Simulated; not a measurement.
## Single-point calculation, with input and output: MoS

The run: single-point calculation of MoS (P6₃/mmc, 4 atoms in the cell). Method and program: DFT r2SCAN+U, scalar-relativistic, plane waves, PAW, Ueff = 4.38 eV on Mo d, no spin polarisation.

The structure was built on a prototype by a generator; it need not be a known phase. It belongs to a series of runs on one base structure; here: volume nm: 1.04 V/V0. Figures and captions count atoms from 1; the log counts them from 0 in places.

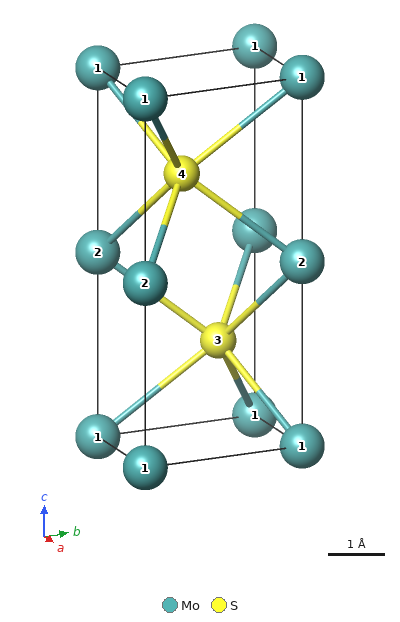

Figure 1. The structure as given in the input (ball-and-stick view of the cell of the calculation, seen at an oblique angle; atoms are numbered from 1 in the order of the input). An atom can appear more than once, as a periodic image.

### The input
```yaml
crystal:
  lattice:
    - [3.8620316184, 0.0, 0.0]
    - [-1.9310158092, 3.3446174917, 0.0]
    - [0.0, 0.0, 6.7303227209]
  atoms:
    - { symbol: Mo, position: [0.0, 0.0, 0.0] }
    - { symbol: Mo, position: [0.0, 0.0, 0.5] }
    - { symbol: S, position: [0.3333333333, 0.6666666667, 0.25] }
    - { symbol: S, position: [0.6666666667, 0.3333333333, 0.75] }
basis:
  ecutwfc: 500
kpoints:
  mp_grid: { grid: [12, 12, 6] }
hamiltonian:
  xc: r2scan
  hubbard: { sites: [{ species: Mo, l: d, u_eff: 4.38 }] }
scf:
  occupations: { method: gaussian, width: 0.1 }
output:
  forces: true
  stress: true
  eigenvalues: true
  write_density: true
  write_potential: true
  elf: true
  volumetric_format: npy
```

Command:
```bash
dft run input.yaml --threads 1 --pin off --max-ram 2560MiB --backend cpu --events-out ev --progress --plain --runs-dir out
```

### The program's output
```
Mo: projections on atomic orbitals take those of the free atom [Ar 3d10] 4s2 4p6 4d5 5s1, of charge +0.00 (hamiltonian.pseudopotentials.projection_atoms); the dataset's partial waves leave at most 6.0e-6 of an orbital's norm unspanned inside its sphere
S: projections on atomic orbitals take those of the free atom [Ne] 3s2 3p4, of charge +0.00 (hamiltonian.pseudopotentials.projection_atoms); the dataset's partial waves leave at most 1.6e-7 of an orbital's norm unspanned inside its sphere
Engine: dft, x86_64-unknown-linux-gnu
Pseudopotentials: kind: paw
Pseudopotential: Mo, paw, valence charge 14, recommended cutoff 500 eV (meta_gga), Mo.paw
Pseudopotential: S, paw, valence charge 6, recommended cutoff 500 eV (meta_gga), S.paw
Functional definition: r2SCAN
  parameter k0 = 0.174
  parameter k1 = 0.065
  parameter a1 = 4.9479
  exchange = r2scan_x(k0 = k0, k1 = k1, a1 = a1)
  correlation = r2scan_c
Crystal: 4 atoms, lattice volume = 86.936 Å³
Basis set: ecut = 500 eV, 2227 PW (Γ), exchange–correlation on 120×120×200 points (64 copies of the dense FFT grid, shifted against one another)
Bands: 24, of which v1, the nominal top of the filled ones, is band 20 counted from 1 (19 counted from 0)
Symmetry: 24 space group operations
Space group: P63/mmc (ITA 194), of the structure as read, at distance tolerance 4.4e-5 Å
k-points: 76 of 864
Non-local potential: Mo, projectors of the file, l = 0: 3, l = 1: 2, l = 2: 2, l = 3: 1
Non-local potential: S, projectors of the file, l = 0: 2, l = 1: 2, l = 2: 2
PAW form: soft (Blöchl's): semilocal exchange-correlation on the pseudo side does not see the compensation charge
PAW frozen core: Mo, regenerated for the run's functional (the file was generated under x = pbe(κ = 0.804, μ = 0.2195149727645171), c = pbe(β = 0.06672455060314922))
PAW frozen core: S, regenerated for the run's functional (the file was generated under x = pbe(κ = 0.804, μ = 0.2195149727645171), c = pbe(β = 0.06672455060314922))
PAW one-centre angular grid: Mo, 590 points (default); XC on 160 Gauss nodes
PAW one-centre angular grid: S, 302 points (default); XC on 160 Gauss nodes
Initial density: superposition of atomic densities (chi_scale 0.1, normalization cell, long waves of neutral atoms under a Hubbard term (reshape's long-wave potential 0.00 eV rms, cloud 2.59 Å wide))
Initial wavefunctions: pseudopotential atomic-orbital guess
Functional: x = r2scan, c = r2scan; τ floored in thin density (d = 2e-4 eV/Å³)
SCF iter   1: F=—  HF=-11733.943514 eV  |F-HF|=—  |Δ(HF+E_count)|=         —  Δρ=5.52e-2  dr2=3.88e0  dr2_τ=2.47e-1  ethr=3.10e-3  ⟨swp⟩=5.1  Hψ=6979  notcnv=0
preconditioner: auto → Kerker (q_TF=auto, 2.397 Å⁻¹)  [metal: Δε(μ)=0.001 eV  Ē_g=6.188 eV  σ=0.100 eV  W_gap=0.01  n_scr=22 (ndim 8)  ℏωp=19.5 eV  f_vac=0.000  D(μ)=5.43/eV (n_scr^D=42)]
SCF iter   2: F=—  HF=-11734.105669 eV  |F-HF|=—  |Δ(HF+E_count)|=   1.62e-1  Δρ=4.00e-2  dr2=6.80e-1  dr2_τ=1.06e-1  ethr=3.10e-3  ⟨swp⟩=3.0  Hψ=4089  notcnv=0
SCF iter   3: F=—  HF=-11735.776613 eV  |F-HF|=—  |Δ(HF+E_count)|=    1.67e0  Δρ=3.03e-2  dr2=2.55e-1  dr2_τ=2.05e-2  ethr=1.70e-3  ⟨swp⟩=2.2  Hψ=3167  notcnv=0
SCF iter   4: F=—  HF=-11736.822286 eV  |F-HF|=—  |Δ(HF+E_count)|=    1.05e0  Δρ=2.17e-2  dr2=1.72e-1  dr2_τ=9.86e-3  ethr=6.37e-4  ⟨swp⟩=3.0  Hψ=4232  notcnv=0
SCF iter   5: F=—  HF=-11737.422255 eV  |F-HF|=—  |Δ(HF+E_count)|=   6.00e-1  Δρ=4.63e-3  dr2=1.33e-2  dr2_τ=2.82e-3  ethr=4.29e-4  ⟨swp⟩=2.6  Hψ=3700  notcnv=0
SCF iter   6: F=—  HF=-11737.450302 eV  |F-HF|=—  |Δ(HF+E_count)|=   2.80e-2  Δρ=3.53e-3  dr2=7.03e-3  dr2_τ=3.47e-4  ethr=3.33e-5  ⟨swp⟩=2.4  Hψ=3585  notcnv=0
SCF iter   7: F=—  HF=-11737.461170 eV  |F-HF|=—  |Δ(HF+E_count)|=   1.09e-2  Δρ=1.20e-3  dr2=8.50e-4  dr2_τ=8.82e-5  ethr=1.76e-5  ⟨swp⟩=2.0  Hψ=3345  notcnv=0
SCF iter   8: F=—  HF=-11737.462303 eV  |F-HF|=—  |Δ(HF+E_count)|=   1.13e-3  Δρ=5.01e-4  dr2=2.42e-4  dr2_τ=7.72e-6  ethr=2.13e-6  ⟨swp⟩=2.0  Hψ=3183  notcnv=0
SCF iter   9: F=—  HF=-11737.462309 eV  |F-HF|=—  |Δ(HF+E_count)|=   6.01e-6  Δρ=3.24e-4  dr2=4.91e-5  dr2_τ=4.54e-6  ethr=6.05e-7  ⟨swp⟩=2.0  Hψ=3345  notcnv=0
SCF iter  10: F=—  HF=-11737.462387 eV  |F-HF|=—  |Δ(HF+E_count)|=   7.76e-5  Δρ=8.91e-5  dr2=5.68e-6  dr2_τ=4.37e-7  ethr=1.23e-7  ⟨swp⟩=2.7  Hψ=3172  notcnv=0
SCF iter  11: F=—  HF=-11737.462395 eV  |F-HF|=—  |Δ(HF+E_count)|=   7.72e-6  Δρ=2.27e-5  dr2=4.12e-7  dr2_τ=2.66e-8  ethr=1.42e-8  ⟨swp⟩=2.0  Hψ=3341  notcnv=0
SCF iter  12: F=-11737.462395 eV  HF=-11737.462395 eV  |F-HF|=1.35e-8  |Δ(HF+E_count)|=   2.54e-7  Δρ=5.16e-6  dr2=1.97e-8  dr2_τ=1.06e-9  ethr=2.50e-10  ⟨swp⟩=9.8  Hψ=12273  notcnv=0
SCF 1 converged in 12 iterations: F = -11737.462395 eV  dr2 = 1.97e-8
  greatest PAW one-centre occupation: 0.996 electrons in one spin orbital (limit 2), on the Mo atom at site 0 (counted from 0), in its partial waves of l = 0
```

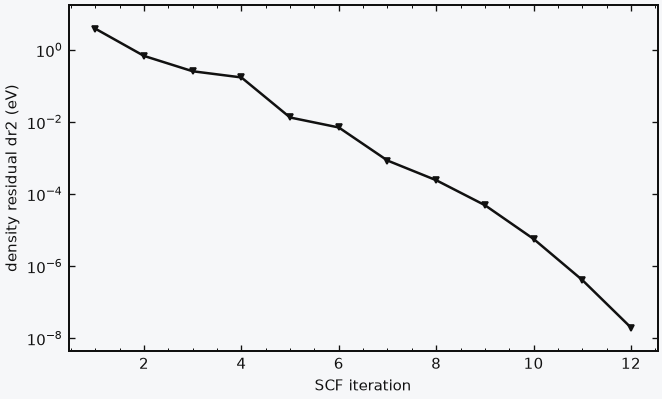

Figure 2. Convergence of the self-consistent field: density residual dr2 against the SCF iteration. The residual falls at every step.

```
SCF converged after 12 iterations
Free energy (F): -11737.462395 eV
Harris-Foulkes:  -11737.462395 eV  (|F-HF|=1.35e-8)
Internal energy: -11737.462282 eV  (E = F + TS)
E sigma→0 (E₀):  -11737.462339 eV
Entropy (-TS):   -0.000113 eV (-0.028 meV/atom)
Fermi energy:    9.635817 eV
--- Per-component energies (eV) ---
  E_band       = -406.677666
  E_kinetic    = 1081.219286
  E_local      = -2701.126561  (includes V_loc(G=0)·N_el)
  E_nonlocal   = 348.073540
  E_hartree    = 912.486128
  E_xc         = -531.908297
  E_vxc        = -685.145329  (∫ρ·V_xc dr)
  E_hubbard    = 3.953532  (on-site DFT+U / exact-exchange correction)
  E_vhub       = -13.524283  (the Hubbard potential's part of the band-sum identity)
  E_paw        = -7655.452888  (= ΣΔE_a)
  E_vpaw       = -301.273732  (= ΣTr[D̂ρ^β])
  E_aug_tail   = 0.000006  (compensation charges beyond the density's cutoff)
  E_vtau       = 40.126935  (kinetic-family band-sum trace: ∫τ·v_τ [+ j·A + Jᵃ·Aᵃ] dr)
  E_ewald      = -3194.045088
  E_core_change = -0.661941  (= ΣΔE_core)
  E_smearing   = -0.000113  (= −TS)
  E_closure    = 0.000000  (closes the sum)
  Σ components = -11737.462395   (vs F -11737.462395, Δ=0.00e0)
--- Forces (eV/Å), atoms counted from 1 ---
  atom   1  Mo     0.00000000     0.00000000     0.00000000
  atom   2  Mo    -0.00000000     0.00000000     0.00000000
  atom   3  S      0.00000000     0.00000000     0.00000000
  atom   4  S      0.00000000     0.00000000     0.00000000
  max |Σ_I F_I| component: 4.63e-18 eV/Å
--- Stress (GPa, compression-positive) ---
      -14.173687       0.000000       0.000000
        0.000000     -14.173687       0.000000
        0.000000       0.000000     -14.330723
  P = ⅓ Tr σ = -14.2260 GPa (-142.260 kbar)
--- Band table (eV; the first three rows and the last of 76) ---
  k-point 0: bands = ["-53.0366", "-53.0220", "-26.8378", "-26.7124", "-26.1385", "-26.1385", "-26.1253", "-26.1253", "-4.1699", "-3.3564", "4.2604", "6.6199", "6.6199", "7.0164", "7.0164", "7.6541", "7.8899", "7.8899", "8.0910", "8.0910", "9.7149", "11.3021", "11.3021", "12.0273"]
  k-point 1: bands = ["-53.0362", "-53.0238", "-26.8289", "-26.7204", "-26.1376", "-26.1376", "-26.1262", "-26.1262", "-4.1226", "-3.4201", "4.4329", "6.6823", "6.6823", "7.0752", "7.0752", "7.2674", "7.7644", "7.7644", "8.0003", "8.0003", "9.9212", "11.5097", "11.5097", "12.4030"]
  k-point 2: bands = ["-53.0349", "-53.0280", "-26.8050", "-26.7425", "-26.1352", "-26.1352", "-26.1286", "-26.1286", "-3.9891", "-3.5857", "4.9144", "6.4667", "6.8628", "6.8628", "7.2433", "7.2433", "7.4693", "7.4693", "7.7721", "7.7721", "10.3873", "11.7965", "12.0345", "12.0345"]
  k-point 75: bands = ["-53.0298", "-53.0298", "-26.7661", "-26.7661", "-26.1606", "-26.1606", "-26.1588", "-26.1588", "-3.1152", "-3.1152", "4.5633", "4.5633", "5.4870", "5.4870", "6.2721", "6.2721", "7.3850", "7.3850", "9.5053", "9.5053", "11.8432", "11.8432", "12.2508", "12.2508"]
Occupation matrices written to [file]
```

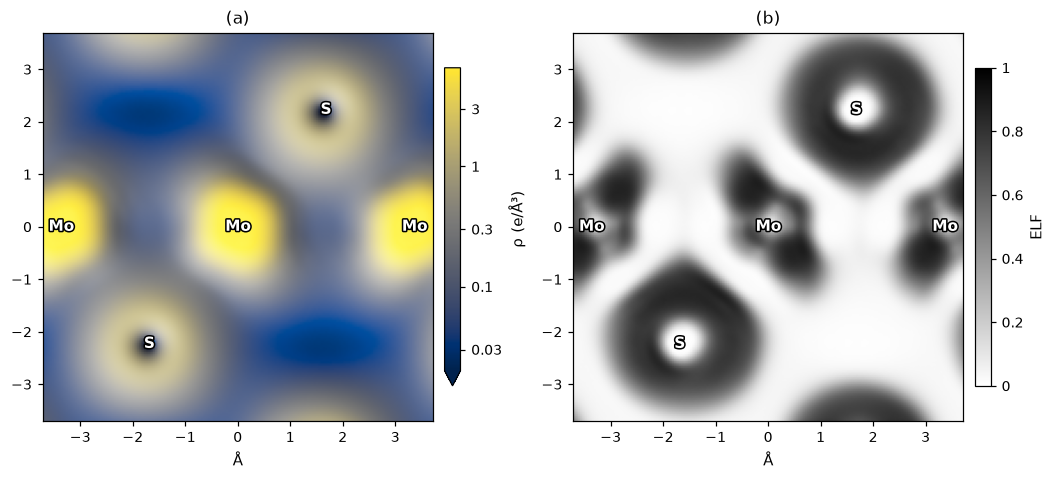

Figure 3. (a) valence electron density; (b) ELF on the (110) plane of the conventional cell. The section cuts through Mo and S sites. Mo–S (2.79 Å): ρ is about 0.25 e/Å³ halfway; the ELF is about 0.30 at the midpoint. Away from the nuclei the density in this plane falls to 0.02 e/Å³ at its lowest. The strong features right at Mo lie inside the PAW spheres (semicore, d or f shells) and say nothing about bonding. In a PAW calculation such maps are meaningful between the atoms, not at the nuclei.

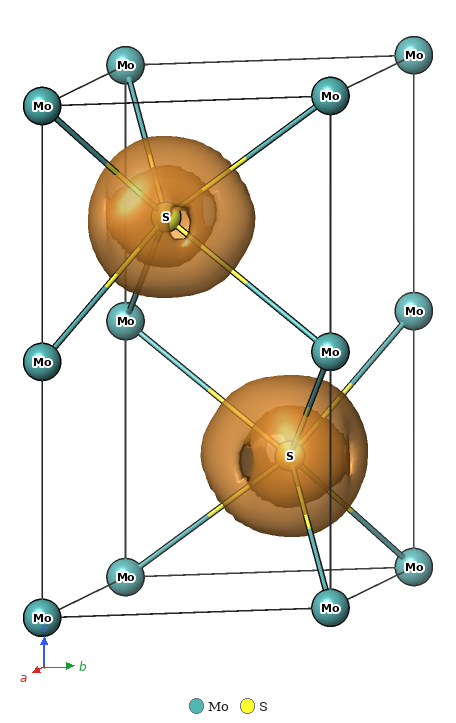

Figure 4. Isosurface of the ELF at 0.8 (orange), seen slightly off an axis. Only the valence region is drawn (cores and ρ < 0.01 e/Å³ removed). Sticks mark near contacts. The outline is the cell set on symmetry axes. Profiles from the grid: Mo–S (2.79 Å): the ELF is about 0.30 at the midpoint.

### Summary

- outcome: converged
- space group (tolerance 0.01 Å): P6₃/mmc (194)
- electrons treated: 40
- free energy: −11737.4624 eV
- Fermi energy: 9.636 eV
- gap on the k-point mesh: 0.21 eV
- pressure: −14.23 GPa
- largest force (length of the vector): under 0.001 eV/Å
- hardware: 1 thread of Intel Xeon @ 2.50GHz (Skylake/Cascade Lake), 189 GiB of memory available, shared host
- wall time: 61 s
- peak memory: 0.8 GiB

### Remarks

The cell is under a tension of 14.2 GPa at this level, so it is not at its equilibrium volume.
